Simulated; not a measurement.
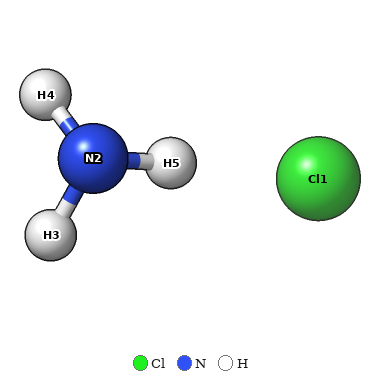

The system is the pair Cl···H₃N, charge −1; the picture shows the reference structure. The turn is about an axis along (0.74, 0.67, −0.06) in the frame of the relaxed pair, normal to the line between the partners. First axis: distance H5···Cl1. Second axis: turn of Cl1 about H5. The scan uses a 15 × 15 grid. Points are written as (first, second). Energies are in kJ/mol, from the lowest grid point. All numbers below come from RKS PBE-D4/def2-TZVPD.

Its coordinates:

```xyz
5

Cl   -0.1702   -0.0390   -2.5315
N    -0.1366    0.2232    0.7953
H     0.8729    0.3286    0.9419
H    -0.3287   -0.7543    1.0394
H    -0.2375    0.2415   -0.2451
```

Range: distance H5···Cl1 from 1.936 to 4.536 Å; turn of Cl1 about H5 from −60.0 to 60.0°.

**What landscape does the calculation give?**

The lowest grid point is at (2.237 Å, 0.0°). It is the only kind of minimum in the scanned range. The highest grid point, (1.936 Å, −60.0°), lies 110.4 kJ/mol above the lowest. Round the minimum the valley is somewhat tilted: raising distance H5···Cl1 shifts the best value of turn of Cl1 about H5 downwards (coupling k₁₂/√(k₁₁k₂₂) about 0.2).

```tsv
turn of Cl1 about H5 ↓, distance H5···Cl1 →	1.936	2.000	2.106	2.237	2.386	2.551	2.730	2.921	3.124	3.336	3.559	3.791	4.031	4.280	4.536
60.0	59.0	50.7	41.0	33.6	29.5	28.0	28.3	29.7	31.6	33.6	35.5	37.1	38.4	39.5	40.4
51.4	43.5	36.8	29.1	23.7	21.2	21.1	22.4	24.6	27.1	29.6	31.8	33.8	35.5	36.8	37.9
42.9	31.7	26.1	19.8	15.9	14.6	15.4	17.5	20.2	23.2	26.1	28.7	30.9	32.8	34.4	35.7
34.3	22.9	18.0	12.8	9.8	9.3	10.8	13.4	16.6	20.0	23.1	26.0	28.5	30.6	32.3	33.8
25.7	16.7	12.2	7.6	5.3	5.3	7.2	10.2	13.7	17.3	20.7	23.7	26.4	28.7	30.6	32.2
17.1	12.8	8.6	4.3	2.2	2.5	4.6	7.8	11.5	15.2	18.7	21.9	24.7	27.1	29.1	30.8
8.6	11.2	6.9	2.5	0.4	0.7	2.9	6.1	9.8	13.6	17.2	20.5	23.3	25.8	27.9	29.7
0.0	11.6	7.1	2.4	0.0	0.0	2.0	5.1	8.7	12.5	16.1	19.4	22.3	24.8	26.9	28.7
−8.6	14.3	9.3	3.9	0.8	0.3	1.9	4.7	8.1	11.8	15.3	18.6	21.5	24.0	26.2	28.0
−17.1	19.4	13.6	7.1	3.0	1.6	2.5	4.9	8.0	11.5	14.9	18.1	20.9	23.4	25.6	27.4
−25.7	27.3	20.3	12.2	6.6	4.0	3.9	5.6	8.3	11.4	14.6	17.7	20.5	22.9	25.1	26.9
−34.3	38.6	29.9	19.6	11.8	7.5	6.0	6.8	8.8	11.6	14.5	17.4	20.1	22.5	24.6	26.5
−42.9	54.6	43.5	29.9	19.1	12.3	9.0	8.4	9.6	11.8	14.4	17.1	19.7	22.1	24.2	26.0
−51.4	77.3	62.8	44.6	29.5	19.1	13.2	10.7	10.6	12.0	14.2	16.7	19.2	21.5	23.6	25.5
−60.0	110.4	91.0	66.0	44.4	28.9	19.0	13.8	11.9	12.2	13.8	16.0	18.4	20.7	22.9	24.8
```

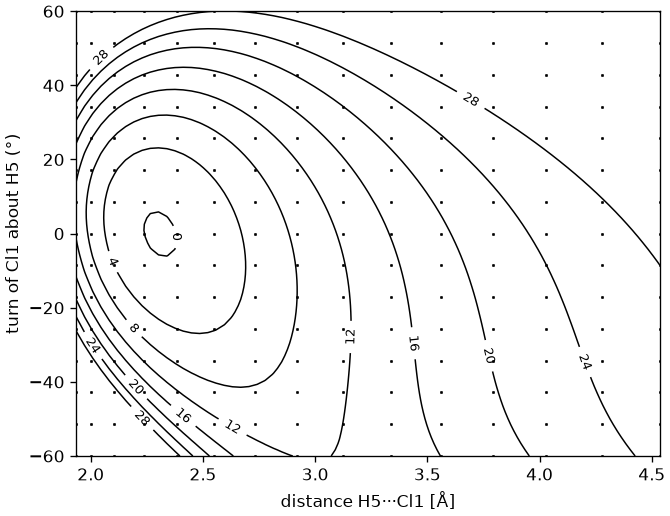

The picture shows contour lines labelled in kJ/mol (none above 28), dots at the grid points. Between grid points the surface is interpolated.

The whole map (225 points run) took 6.1 min on 1 thread of Arm Neoverse V2, with other jobs on the host.
